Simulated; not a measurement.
# Ta3Mn: a trial structure relaxed

Where does Ta3Mn go from the start given, Li3N type (P6/mmm, No. 191)?

Program: an electronic-structure code. Level of theory: DFT PBE, scalar-relativistic, plane waves, PAW. These are calculated values, not measurements.

### Step 1. The starting structure

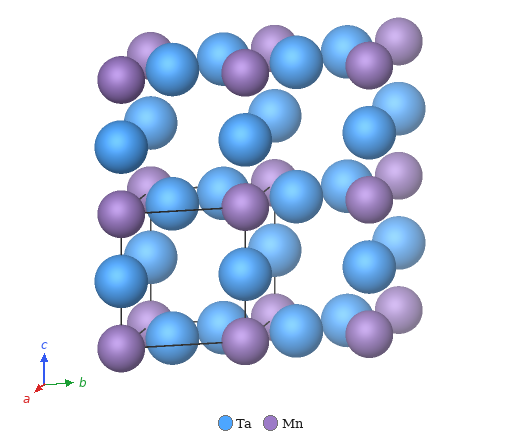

Start, viewed slightly off an axis; tantalum blue, manganese light purple. 1×2×2 cells are drawn. Atoms on the faces are drawn again on the opposite ones.

Structure file:

```
Ta Mn
1.0
     4.16425    0.00000    0.00000
    -2.08213    3.60635    0.00000
     0.00000    0.00000    4.39493
Ta Mn
3 1
Direct
  0.00000 0.00000 0.50000
  0.33333 0.66667 0.00000
  0.66667 0.33333 0.00000
  0.00000 0.00000 0.00000
```

### Step 2. Quick check of gap, pressure and forces

File input.yaml:

```yaml
crystal:
  lattice:
    - [4.1642506561, 0.0, 0.0]
    - [-2.082125328, 3.606346856, 0.0]
    - [0.0, 0.0, 4.3949344388]
  atoms:
    - { symbol: Ta, position: [0.0, 0.0, 0.5] }
    - { symbol: Ta, position: [0.3333333333, 0.6666666667, 0.0] }
    - { symbol: Ta, position: [0.6666666667, 0.3333333333, 0.0] }
    - { symbol: Mn, position: [0.0, 0.0, 0.0], spin: 4.0 }
basis:
  ecutwfc: 420
kpoints:
  mp_grid: { grid: [6, 6, 4] }
hamiltonian:
  xc: pbe
scf:
  occupations: { method: gaussian, width: 0.1 }
  lower_state_search: "off"
output:
  forces: true
  stress: true
  eigenvalues: true
  populations: true
magnetization:
  spin_polarized: true
```

The run is started by

```sh
> dft run input.yaml --threads 1 --pin off --max-ram 2560MiB --backend cpu --events-out ev --progress --plain --runs-dir out
```

Output (excerpt; [...] marks lines left out):

```text
Warning: RAYON_NUM_THREADS=1 ignored (pool sized by the plan → 1); use --threads N
[...]
Pseudopotentials: kind: paw
Pseudopotential: Ta, paw, valence charge 13, recommended cutoff 420 eV (normal), Ta.paw
Pseudopotential: Mn, paw, valence charge 15, recommended cutoff 420 eV (normal), Mn.paw
Functional definition: PBE
[...]
Crystal: 4 atoms, lattice volume = 66.002 Å³
Basis set: ecut = 420 eV, 1269 PW (Γ), exchange–correlation on 60×60×60 points (8 copies of the dense FFT grid, shifted against one another)
Bands: 35, of which v1, the nominal top of the filled ones, is band 27 counted from 1 (26 counted from 0)
Symmetry: 24 space group operations
Space group: P6/mmm (ITA 191), of the structure as read, at distance tolerance 4.0e-5 Å
Magnetic group: BNS 191.233 (UNI 1463), of the structure as read, at distance tolerance 4.0e-5 Å
k-points: 21 of 144
[...]
WARN: the starting moments were not kept: the SCF closed with an absolute magnetisation of 5.8e-5 μB, where they sum to 4 μB in size (1 site). That is at most 0.1 of that sum. Measured as dr2_m measures the in/out step, that magnetisation stands 4.7e-10 eV from none, at or under the [...]
Free energy (F): -33689.260113 eV
[...]
E sigma→0 (E₀):  -33689.242179 eV
Entropy (-TS):   -0.035866 eV (-8.967 meV/atom)
Fermi energy:    18.960562 eV
[...]
--- Forces (eV/Å), atoms counted from 1 ---
  atom   1  Ta     0.00000000     0.00000000     0.00000000
  atom   2  Ta    -0.00000000     0.00000000     0.00000000
  atom   3  Ta     0.00000000    -0.00000000     0.00000000
  atom   4  Mn     0.00000000    -0.00000000     0.00000000
[...]
--- Stress (GPa, compression-positive) ---
       54.630788       0.000000       0.000000
        0.000000      54.630788       0.000000
        0.000000       0.000000      29.281739
  P = ⅓ Tr σ = 46.1811 GPa (461.811 kbar)
--- Band table (eV; the first three rows and the last of 42) ---
[...]
--- Löwdin populations: 4 sites ---
  site symbol       q [e]    m [muB]
     0     Ta     12.6857    -0.0000
     1     Ta     13.0324    -0.0000
     2     Ta     13.0324    -0.0000
     3     Mn     14.9395    -0.0000
  spilling = 0.005741 (of n_electrons = 54.000000)
```

Run time: 6 s. Hardware: 1 thread of Intel Xeon 6975P-C (Granite Rapids), shared host; peak memory 0.44 GiB.

By site:

```tsv
atom	Löwdin electrons
Ta1	12.69
Ta2	13.03
Ta3	13.03
Mn4	14.94
```

The Löwdin counts miss 0.31 of the 54 electrons, which the atomic orbitals do not span, so they are no charges.

Read-out: pressure 46.2 GPa, largest force 0.00 eV/Å, gap on this mesh none (metal). With stress or forces this large, a rough relaxation on a coarse mesh goes ahead of the careful one.

### Step 3. A loose first relaxation

input.yaml: that of step 2 with these lines changed.

```diff
@@ -9,3 +9,3 @@
     - { symbol: Ta, position: [0.6666666667, 0.3333333333, 0.0] }
-    - { symbol: Mn, position: [0.0, 0.0, 0.0], spin: 4.0 }
+    - { symbol: Mn, position: [0.0, 0.0, 0.0] }
 basis:
@@ -23,4 +23,6 @@
   eigenvalues: true
-  populations: true
-magnetization:
-  spin_polarized: true
+relax:
+  adjacent_minimum: "off"
+  f_tol: 0.04
+  max_steps: 70
+  cell: { stress_tol: 0.4 }
```

The run is started by

```sh
> dft run input.yaml --threads 1 --pin off --max-ram 2560MiB --backend cpu --events-out ev --progress --plain --runs-dir out
```

Output:

```text
Warning: RAYON_NUM_THREADS=1 ignored (pool sized by the plan → 1); use --threads N
Engine: dft, x86_64-unknown-linux-gnu
Pseudopotentials: kind: paw
Pseudopotential: Ta, paw, valence charge 13, recommended cutoff 420 eV (normal), Ta.paw
Pseudopotential: Mn, paw, valence charge 15, recommended cutoff 420 eV (normal), Mn.paw
Functional definition: PBE
  parameter kappa = 0.804
  parameter beta = 0.06672455060314922
  exchange = pbe_x(kappa = kappa, mu = beta*pi^2/3)
  correlation = pbe_c(beta = beta)
Crystal: 4 atoms, lattice volume = 66.002 Å³
Basis set: ecut = 420 eV, 1269 PW (Γ), exchange–correlation on 60×60×60 points (8 copies of the dense FFT grid, shifted against one another)
Bands: 33, of which v1, the nominal top of the filled ones, is band 27 counted from 1 (26 counted from 0)
Symmetry: 24 space group operations
Space group: P6/mmm (ITA 191), of the structure as read, at distance tolerance 4.0e-5 Å
k-points: 21 of 144
Non-local potential: Ta, projectors of the file, l = 0: 3, l = 1: 2, l = 2: 2, l = 3: 1
Non-local potential: Mn, projectors of the file, l = 0: 3, l = 1: 2, l = 2: 3, l = 3: 1
PAW form: soft (Blöchl's): semilocal exchange-correlation on the pseudo side does not see the compensation charge
PAW one-centre angular grid: Ta, 590 points (default); XC on 64 Gauss nodes
PAW one-centre angular grid: Mn, 590 points (default); XC on 64 Gauss nodes
Initial density: superposition of atomic densities (neutral atoms: chi_scale 0, normalization atom), corrected by the library's trained network
Initial wavefunctions: pseudopotential atomic-orbital guess
Functional: x = pbe(κ = 0.804, μ = 0.2195149727645171), c = pbe(β = 0.06672455060314922)
SCF iter   1: F=—  HF=-33689.307037 eV  |F-HF|=—  |Δ(HF+E_count)|=         —  Δρ=2.38e-2  dr2=3.32e-1  ethr=1.77e-3  ⟨swp⟩=5.0  Hψ=2535  notcnv=0
preconditioner: auto → Kerker (q_TF=auto, 2.639 Å⁻¹)  [metal: Δε(μ)=0.037 eV  Ē_g=4.583 eV  σ=0.100 eV  W_gap=0.21  n_scr=20 (ndim 8)  ℏωp=21.4 eV  f_vac=0.000  D(μ)=5.61/eV (n_scr^D=70)]
SCF iter   2: F=—  HF=-33689.268033 eV  |F-HF|=—  |Δ(HF+E_count)|=   3.90e-2  Δρ=9.45e-3  dr2=6.68e-2  ethr=6.15e-4  ⟨swp⟩=2.0  Hψ=939  notcnv=0  defer=14
SCF iter   3: F=—  HF=-33689.260466 eV  |F-HF|=—  |Δ(HF+E_count)|=   7.57e-3  Δρ=1.56e-3  dr2=2.46e-3  ethr=1.24e-4  ⟨swp⟩=1.8  Hψ=719  notcnv=0  defer=14
SCF iter   4: F=—  HF=-33689.260135 eV  |F-HF|=—  |Δ(HF+E_count)|=   3.31e-4  Δρ=4.89e-4  dr2=1.88e-4  ethr=4.56e-6  ⟨swp⟩=2.0  Hψ=828  notcnv=0  defer=14
SCF iter   5: F=—  HF=-33689.260106 eV  |F-HF|=—  |Δ(HF+E_count)|=   2.92e-5  Δρ=1.27e-4  dr2=1.80e-5  ethr=3.48e-7  ⟨swp⟩=2.0  Hψ=922  notcnv=0  defer=14
SCF iter   6: F=—  HF=-33689.260113 eV  |F-HF|=—  |Δ(HF+E_count)|=   7.14e-6  Δρ=3.57e-5  dr2=1.09e-6  ethr=3.33e-8  ⟨swp⟩=2.0  Hψ=973  notcnv=0  defer=17
SCF iter   7: F=—  HF=-33689.260113 eV  |F-HF|=—  |Δ(HF+E_count)|=   1.38e-7  Δρ=1.52e-5  dr2=1.53e-7  ethr=1.85e-10  ⟨swp⟩=9.4  Hψ=3452  notcnv=0
SCF iter   8: F=-33689.260113 eV  HF=-33689.260113 eV  |F-HF|=2.26e-8  |Δ(HF+E_count)|=   7.42e-9  Δρ=7.23e-6  dr2=3.54e-8  ethr=1.85e-10  ⟨swp⟩=4.1  Hψ=2509  notcnv=0
SCF 1 converged in 8 iterations: F = -33689.260113 eV  dr2 = 3.54e-8
relax step   1: F+E_penalty+E_count = -33689.26011253 eV  Δ(F+E_penalty+E_count) = +0.000e0 eV  max|allowed force component| = 7.401e-17 eV/Å  Δτ_max = 0.0000 Å  P = +46.181 GPa  Ω = 66.002 Å³  (8 SCF iters, dr2 threshold 1.00e-7 eV, accepted)
Crystal: 4 atoms, lattice volume = 74.772 Å³
Basis set: ecut = 420 eV, 1509 PW (Γ), exchange–correlation on 60×60×60 points (8 copies of the dense FFT grid, shifted against one another)
Initial density: handed on by an earlier stage of this run
Initial wavefunctions: those handed on with the density
SCF iter   1: F=—  HF=-33691.124007 eV  |F-HF|=—  |Δ(HF+E_count)|=         —  Δρ=4.18e-2  dr2=2.49e0  ethr=3.10e-3  ⟨swp⟩=8.0  Hψ=3346  notcnv=0
preconditioner: auto → Kerker (q_TF=auto, 2.584 Å⁻¹)  [metal: Δε(μ)=0.036 eV  Ē_g=3.954 eV  σ=0.100 eV  W_gap=0.20  n_scr=20 (ndim 8)  ℏωp=20.1 eV  f_vac=0.000  D(μ)=5.75/eV (n_scr^D=70)]
SCF iter   2: F=—  HF=-33690.983927 eV  |F-HF|=—  |Δ(HF+E_count)|=   1.40e-1  Δρ=1.84e-2  dr2=6.16e-1  ethr=3.10e-3  ⟨swp⟩=2.1  Hψ=943  notcnv=0  defer=18
SCF iter   3: F=—  HF=-33690.921984 eV  |F-HF|=—  |Δ(HF+E_count)|=   6.19e-2  Δρ=2.47e-3  dr2=1.77e-2  ethr=1.14e-3  ⟨swp⟩=2.2  Hψ=777  notcnv=0  defer=19
SCF iter   4: F=—  HF=-33690.918184 eV  |F-HF|=—  |Δ(HF+E_count)|=   3.80e-3  Δρ=1.65e-3  dr2=2.30e-3  ethr=3.27e-5  ⟨swp⟩=2.0  Hψ=932  notcnv=0  defer=19
SCF iter   5: F=—  HF=-33690.917860 eV  |F-HF|=—  |Δ(HF+E_count)|=   3.24e-4  Δρ=6.34e-4  dr2=3.42e-4  ethr=4.27e-6  ⟨swp⟩=2.0  Hψ=1053  notcnv=0  defer=19
SCF iter   6: F=—  HF=-33690.917814 eV  |F-HF|=—  |Δ(HF+E_count)|=   4.63e-5  Δρ=1.50e-4  dr2=2.21e-5  ethr=6.33e-7  ⟨swp⟩=1.9  Hψ=782  notcnv=0  defer=20
SCF iter   7: F=—  HF=-33690.917812 eV  |F-HF|=—  |Δ(HF+E_count)|=   1.85e-6  Δρ=8.31e-5  dr2=6.02e-6  ethr=4.09e-8  ⟨swp⟩=2.0  Hψ=1053  notcnv=0  defer=20
SCF iter   8: F=-33690.917811 eV  HF=-33690.917811 eV  |F-HF|=1.07e-9  |Δ(HF+E_count)|=   3.79e-7  Δρ=8.81e-6  dr2=3.76e-8  ethr=7.41e-10  ⟨swp⟩=8.7  Hψ=3494  notcnv=0
SCF 2 converged in 8 iterations: F = -33690.917811 eV  dr2 = 3.76e-8
relax step   2: F+E_penalty+E_count = -33690.91781131 eV  Δ(F+E_penalty+E_count) = -1.658e0 eV  max|allowed force component| = 7.401e-17 eV/Å  Δτ_max = 0.0000 Å  P = +14.029 GPa  Ω = 74.772 Å³  energy of the carried Pulay correction = -3.623e-3 eV  (8 SCF iters, dr2 threshold 4.00e-7 eV, accepted)
Crystal: 4 atoms, lattice volume = 79.338 Å³
Basis set: ecut = 420 eV, 1545 PW (Γ), exchange–correlation on 60×60×60 points (8 copies of the dense FFT grid, shifted against one another)
iter 1 solved again at ethr=7.86e-4 eV; its pass at ethr=3.10e-3 eV (dr2=4.25e-1 eV) is discarded
SCF iter   1: F=—  HF=-33691.225152 eV  |F-HF|=—  |Δ(HF+E_count)|=         —  Δρ=1.50e-2  dr2=4.09e-1  ethr=7.86e-4  ⟨swp⟩=1.6  Hψ=3751  notcnv=0
preconditioner: auto → Kerker (q_TF=auto, 2.559 Å⁻¹)  [metal: Δε(μ)=0.032 eV  Ē_g=3.726 eV  σ=0.100 eV  W_gap=0.17  n_scr=20 (ndim 8)  ℏωp=19.6 eV  f_vac=0.000  D(μ)=5.60/eV (n_scr^D=70)]
SCF iter   2: F=—  HF=-33691.199659 eV  |F-HF|=—  |Δ(HF+E_count)|=   2.55e-2  Δρ=7.38e-3  dr2=1.14e-1  ethr=7.57e-4  ⟨swp⟩=1.8  Hψ=751  notcnv=0
SCF iter   3: F=—  HF=-33691.187467 eV  |F-HF|=—  |Δ(HF+E_count)|=   1.22e-2  Δρ=1.20e-3  dr2=2.14e-3  ethr=2.12e-4  ⟨swp⟩=1.8  Hψ=836  notcnv=0
SCF iter   4: F=—  HF=-33691.186765 eV  |F-HF|=—  |Δ(HF+E_count)|=   7.03e-4  Δρ=1.04e-3  dr2=8.86e-4  ethr=3.95e-6  ⟨swp⟩=2.0  Hψ=1272  notcnv=0
SCF iter   5: F=—  HF=-33691.186662 eV  |F-HF|=—  |Δ(HF+E_count)|=   1.02e-4  Δρ=1.99e-4  dr2=5.30e-5  ethr=1.64e-6  ⟨swp⟩=2.0  Hψ=794  notcnv=0
SCF iter   6: F=—  HF=-33691.186601 eV  |F-HF|=—  |Δ(HF+E_count)|=   6.10e-5  Δρ=8.74e-5  dr2=5.40e-6  ethr=9.81e-8  ⟨swp⟩=2.0  Hψ=1137  notcnv=0
SCF iter   7: F=-33691.186601 eV  HF=-33691.186601 eV  |F-HF|=6.18e-9  |Δ(HF+E_count)|=   1.17e-7  Δρ=1.13e-5  dr2=1.01e-7  ethr=7.41e-10  ⟨swp⟩=5.2  Hψ=3604  notcnv=0
SCF 3 converged in 7 iterations: F = -33691.186601 eV  dr2 = 1.01e-7
relax step   3: F+E_penalty+E_count = -33691.18660100 eV  Δ(F+E_penalty+E_count) = -2.688e-1 eV  max|allowed force component| = 5.551e-17 eV/Å  Δτ_max = 0.0000 Å  P = +2.943 GPa  Ω = 79.338 Å³  energy of the carried Pulay correction = -5.336e-3 eV  (7 SCF iters, dr2 threshold 4.00e-7 eV, accepted)
[... 12 lines left out ...]
relax step   4: F+E_penalty+E_count = -33691.21050268 eV  Δ(F+E_penalty+E_count) = -2.390e-2 eV  max|allowed force component| = 1.850e-17 eV/Å  Δτ_max = 0.0000 Å  P = +0.048 GPa  Ω = 80.727 Å³  energy of the carried Pulay correction = -5.835e-3 eV  (7 SCF iters, dr2 threshold 4.00e-7 eV, accepted)
[... 11 lines left out ...]
relax step   5: F+E_penalty+E_count = -33691.22035100 eV  Δ(F+E_penalty+E_count) = -9.848e-3 eV  max|allowed force component| = 4.163e-17 eV/Å  Δτ_max = 0.0000 Å  P = +0.278 GPa  Ω = 80.400 Å³  energy of the carried Pulay correction = -5.714e-3 eV  (7 SCF iters, dr2 threshold 4.00e-7 eV, accepted)
[... 12 lines left out ...]
relax step   6: F+E_penalty+E_count = -33691.22058522 eV  Δ(F+E_penalty+E_count) = -2.342e-4 eV  max|allowed force component| = 4.626e-17 eV/Å  Δτ_max = 0.0000 Å  P = -0.012 GPa  Ω = 80.530 Å³  energy of the carried Pulay correction = -5.760e-3 eV  (6 SCF iters, dr2 threshold 4.00e-7 eV, accepted)
Basis set: ecut = 420 eV, 1581 PW (Γ), exchange–correlation on 64×64×64 points (8 copies of the dense FFT grid, shifted against one another)
Initial wavefunctions: pseudopotential atomic-orbital guess (no wavefunctions were taken with the density)
iter 1 solved again at ethr=1.31e-7 eV; its pass at ethr=3.10e-3 eV (dr2=7.10e-5 eV) is discarded
SCF iter   1: F=—  HF=-33691.233163 eV  |F-HF|=—  |Δ(HF+E_count)|=         —  Δρ=7.61e-4  dr2=3.57e-5  ethr=1.31e-7  ⟨swp⟩=3.5  Hψ=4538  notcnv=0
preconditioner: auto → Kerker (q_TF=auto, 2.552 Å⁻¹)  [metal: Δε(μ)=0.019 eV  Ē_g=3.686 eV  σ=0.100 eV  W_gap=0.11  n_scr=20 (ndim 8)  ℏωp=19.4 eV  f_vac=0.000  D(μ)=4.60/eV (n_scr^D=58)]
SCF iter   2: F=—  HF=-33691.233711 eV  |F-HF|=—  |Δ(HF+E_count)|=   5.48e-4  Δρ=4.36e-4  dr2=3.11e-5  ethr=6.61e-8  ⟨swp⟩=2.0  Hψ=1164  notcnv=0
SCF iter   3: F=—  HF=-33691.233911 eV  |F-HF|=—  |Δ(HF+E_count)|=   2.00e-4  Δρ=6.20e-5  dr2=6.44e-7  ethr=5.75e-8  ⟨swp⟩=1.1  Hψ=707  notcnv=0
SCF iter   4: F=—  HF=-33691.233908 eV  |F-HF|=—  |Δ(HF+E_count)|=   2.81e-6  Δρ=2.20e-5  dr2=4.82e-7  ethr=1.19e-9  ⟨swp⟩=2.0  Hψ=1254  notcnv=0
SCF iter   5: F=—  HF=-33691.233908 eV  |F-HF|=—  |Δ(HF+E_count)|=   1.04e-8  Δρ=1.18e-5  dr2=1.18e-7  ethr=8.92e-10  ⟨swp⟩=1.0  Hψ=693  notcnv=0
SCF iter   6: F=-33691.233908 eV  HF=-33691.233908 eV  |F-HF|=1.79e-9  |Δ(HF+E_count)|=   3.40e-9  Δρ=1.42e-6  dr2=1.79e-9  ethr=4.74e-12  ⟨swp⟩=4.1  Hψ=2850  notcnv=0
SCF 7 converged in 6 iterations: F = -33691.233908 eV  dr2 = 1.79e-9
relax step   7: F+E_penalty+E_count = -33691.23390783 eV  Δ(F+E_penalty+E_count) = -1.332e-2 eV  max|allowed force component| = 5.320e-17 eV/Å  Δτ_max = 0.0000 Å  P = +0.182 GPa  Ω = 80.530 Å³  stress off target by 2.05e-1 GPa  SCF on the basis re-selected at this cell (its energy is not comparable with the rows above)  (6 SCF iters)
basis re-selected at this cell: Δ(F+E_penalty+E_count) = -1.332e-2 eV, ΔP = +0.194 GPa vs the last step (what re-selecting the basis moved, of the pressure what is left beyond the Pulay correction that the steps carried, after the strain that the cell walked since its last selection, with what the two solves' SCF thresholds leave and, on support functions, any second-order correction that the steps lacked; it is no measure of the basis error at this ecutwfc). The dense FFT grid was sized anew with the basis: this SCF ran on 32×32×32 points, the steps before it on 30×30×30, so part of this shift can come from that change (see relax.cell in the input reference). This SCF's stress stands 2.05e-1 GPa from its target on what of the cell is left free (relax.cell.stress_tol is 4.00e-1 GPa) and its largest allowed force component is 5.32e-17 eV/Å (relax.f_tol is 4.00e-2 eV/Å): within both
SCF converged after 6 iterations
Free energy (F): -33691.233908 eV
Harris-Foulkes:  -33691.233908 eV  (|F-HF|=1.79e-9)
Internal energy: -33691.210895 eV  (E = F + TS)
E sigma→0 (E₀):  -33691.222402 eV
Entropy (-TS):   -0.023012 eV (-5.753 meV/atom)
Fermi energy:    15.046704 eV
--- Per-component energies (eV) ---
  E_band       = -719.292605
  E_kinetic    = 1404.942833
  E_local      = -5102.393470  (includes V_loc(G=0)·N_el)
  E_nonlocal   = 283.654812
  E_hartree    = 2042.427452
  E_xc         = -767.687605
  E_vxc        = -755.925702  (∫ρ·V_xc dr)
  E_paw        = -26487.840456  (= ΣΔE_a)
  E_vpaw       = -634.424297  (= ΣTr[D̂ρ^β])
  E_aug_tail   = 0.000415  (compensation charges beyond the density's cutoff)
  E_ewald      = -5064.314876
  E_smearing   = -0.023012  (= −TS)
  E_closure    = 0.000000  (closes the sum)
  Σ components = -33691.233908   (vs F -33691.233908, Δ=0.00e0)
--- Forces (eV/Å), atoms counted from 1 ---
  atom   1  Ta     0.00000000     0.00000000     0.00000000
  atom   2  Ta    -0.00000000    -0.00000000     0.00000000
  atom   3  Ta     0.00000000     0.00000000    -0.00000000
  atom   4  Mn     0.00000000     0.00000000     0.00000000
  max |Σ_I F_I| component: 2.31e-17 eV/Å
--- Stress (GPa, compression-positive) ---
        0.205480      -0.000000       0.000000
       -0.000000       0.205480       0.000000
        0.000000       0.000000       0.136031
  P = ⅓ Tr σ = 0.1823 GPa (1.823 kbar)
--- Band table (eV; the first three rows and the last of 21) ---
  k-point 0: bands = ["-63.9203", "-53.4854", "-52.9003", "-52.6882", "-33.0182", "-32.6383", "-32.6383", "-19.9349", "-19.9349", "-19.9266", "-19.9164", "-19.9164", "-19.4994", "-19.2220", "-18.8040", "-18.8040", "7.4897", "11.3694", "11.7845", "11.7845", "11.9379", "13.5715", "13.5715", "13.6530", "13.6530", "14.3327", "14.3327", "15.2471", "15.2471", "16.2157", "16.2157", "16.4679", "16.6149"]
  k-point 1: bands = ["-63.9190", "-53.4887", "-52.9003", "-52.6882", "-32.9887", "-32.6382", "-32.6382", "-20.0019", "-19.9359", "-19.9359", "-19.9162", "-19.9162", "-19.5125", "-19.2236", "-18.8054", "-18.8054", "7.9914", "11.4963", "12.1189", "12.1189", "12.5205", "13.2342", "13.2342", "13.5503", "13.5503", "14.1498", "14.1498", "15.4433", "15.4815", "15.4815", "16.8113", "16.8113", "17.0377"]
  k-point 2: bands = ["-63.9177", "-53.4919", "-52.9003", "-52.6882", "-32.9589", "-32.6382", "-32.6382", "-20.0795", "-19.9370", "-19.9370", "-19.9160", "-19.9160", "-19.5228", "-19.2252", "-18.8067", "-18.8067", "8.6708", "11.0765", "12.6241", "12.6241", "12.9476", "12.9476", "13.2992", "13.2992", "14.0504", "14.1091", "14.1091", "15.1914", "15.5457", "15.5457", "15.8195", "17.4217", "17.4217"]
  k-point 20: bands = ["-63.9176", "-53.4918", "-52.7957", "-52.7957", "-32.9587", "-32.6360", "-32.6360", "-20.1562", "-19.9814", "-19.9482", "-19.9482", "-19.3676", "-19.3676", "-19.3650", "-19.3650", "-18.6504", "10.9450", "11.2032", "11.2032", "11.3297", "12.3096", "12.3096", "13.1364", "13.1364", "14.5871", "15.0211", "15.0211", "15.6780", "16.0224", "16.2057", "16.2057", "16.5156", "16.5156"]
--- Relaxed structure (6 steps of the walk, 6 accepted, 1 SCFs on fresh bases) ---
  F+E_penalty+E_count = -33691.23390783 eV   max|allowed force component| = 5.320e-17 eV/Å   (the final SCF, on the basis selected at the relaxed cell)
  cell:  # Å, volume = 80.5297 Å³
    - [4.5432773960073645, -3.149493529909347e-11, 0.0]
    - [-2.2716386979764067, 3.934593641397738, 0.0]
    - [0.0, 0.0, 4.504917517626312]
  atoms:
    - { symbol: Ta, position: [-4.791657404533022e-35, 5.062244886627342e-35, 0.5] }
    - { symbol: Ta, position: [0.33333333333333326, 0.6666666666666667, 0.0] }
    - { symbol: Ta, position: [0.6666666666666665, 0.33333333333333326, 0.0] }
    - { symbol: Mn, position: [2.4321330306490405e-35, 1.796818789444826e-34, 0.0] }
```

Wall time 11 s (1 thread of Intel Xeon 6975P-C (Granite Rapids), shared host); peak memory 0.43 GiB.

Relaxation path:

```
step  energy from step 1 (eV/cell)  largest force component (eV/Å)  pressure (GPa)  volume (Å³)
   1                        0.0000                          0.0000           46.18        66.00
   2                       -1.6577                          0.0000           14.03        74.77
   3                       -1.9265                          0.0000            2.94        79.34
   4                       -1.9504                          0.0000            0.05        80.73
   5                       -1.9602                          0.0000            0.28        80.40
   6                       -1.9605                          0.0000           -0.01        80.53
   7                       -1.9738                          0.0000            0.18        80.53
```

Step 1 is the start. Step 7 repeats the geometry before it on a plane-wave basis chosen anew for that cell, so its energy need not be comparable with the rows above.

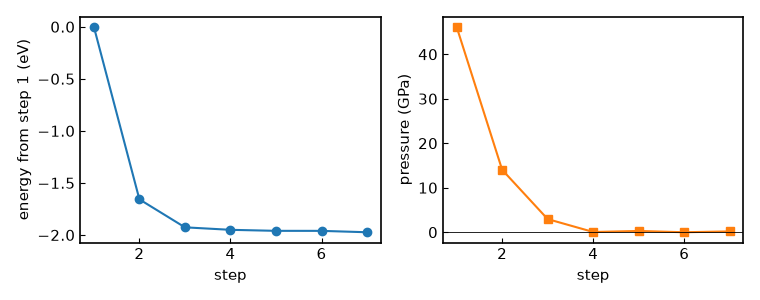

Energy and pressure along the relaxation.

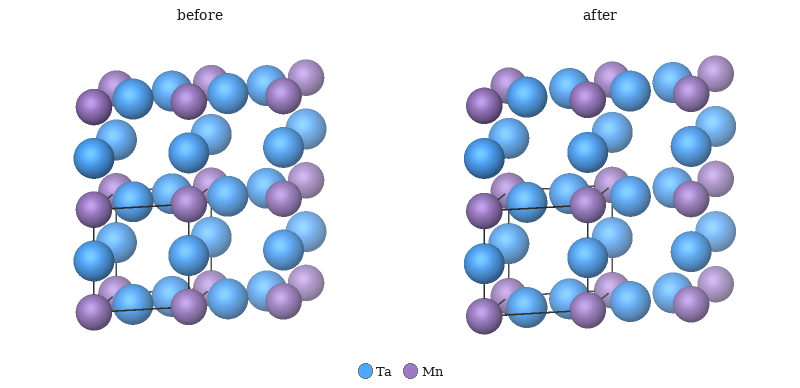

The structure before (left) and after (right) the relaxation, drawn at the same scale.

|  | before | after | change |
| --- | --- | --- | --- |
| a (Å) | 4.164 | 4.543 | +9.1 % |
| b (Å) | 4.164 | 4.543 | +9.1 % |
| c (Å) | 4.395 | 4.505 | +2.5 % |
| volume (Å³/atom) | 16.50 | 20.13 | +22.0 % |
| shortest distance (Å) | 2.197 | 2.252 | +2.5 % |
| space group (0.01 Å) | P6/mmm | P6/mmm | same |

The run keeps the 24 symmetry operations of the start, so it could not have lowered the symmetry.

[end of part 1 of 2]
